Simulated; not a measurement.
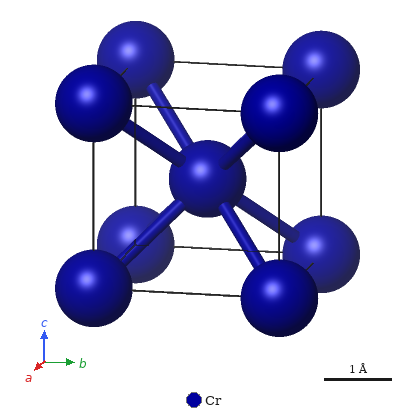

This ball-and-stick model is shown slightly off an axis. The lines enclose the conventional unit cell; boundary atoms appear with their images.

### What is the cell content?

2 (chromium), counting shared atoms by their share.

### What kind of lattice is this?

Body-centred cubic.

### Name the structure type.

Body-centred cubic (W type).

### Describe the environment of the Cr atoms.

Eight Cr in a cubic arrangement at about 2.5 Å. Not all metal-metal contacts are counted.

### Describe the connectivity.

The bonds build a three-dimensional framework.

Provenance: the standard structure of this element. Earlier steps of the study may have refined or changed the cell and positions. A calculation with the program used it as input.

Run time: a run of the PBE single point behind this needed 0.84 s of wall time on 2 threads (processor not recorded). The program was a development build.
